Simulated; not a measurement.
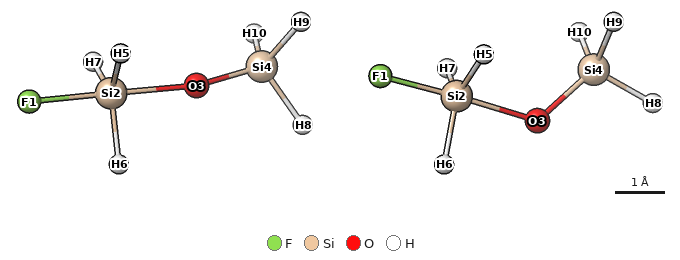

Two geometries of Si2H6OF (charge −1), drawn at one scale. One is the start of a relaxation, the other its converged end. Style: ball-and-stick. Shown at a tilt.

Method: RHF/STO-3G. Settings: no spin polarisation; force threshold 0.02 eV/Å; at most 40 steps.

### Which geometry has the lower energy?

The right one is the relaxed one. The run prepares the start of a later molecular dynamics calculation, from a guessed geometry. Over 14 accepted moves (15 points after the start) the energy falls by 0.568 eV. The largest force component goes from 2.1 to 0.0086 eV/Å. The line search rejected the trial step at point 7 of the run, counted from 0. The forces were under the threshold at step 11 (counted from 0), but the run went on from there. The largest move after the best rigid fit is that of O3, 0.74 Å. Largest moves by element: O 0.74 Å, H 0.59 Å, F 0.57 Å, Si 0.18 Å. Near-neighbour distances that change, for instance: O3–Si4 1.558 → 1.635 Å, F1–Si2 1.736 → 1.681 Å, Si4–H10 1.483 → 1.433 Å, Si2–H5 1.469 → 1.453 Å. Bond angles that change, for instance: Si2–O3–Si4 162.2° → 123.5°, O3–Si4–H9 111.6° → 116.0°, O3–Si2–H6 89.4° → 86.5°. Among other motions, groups turn about O3–Si4 by about 50°. Cost: 12 s on 1 thread of Arm Neoverse V1 (shared host), peak memory 0.11 GiB.

Limits of the set-up: STO-3G is a minimal basis, so the numbers are rough.
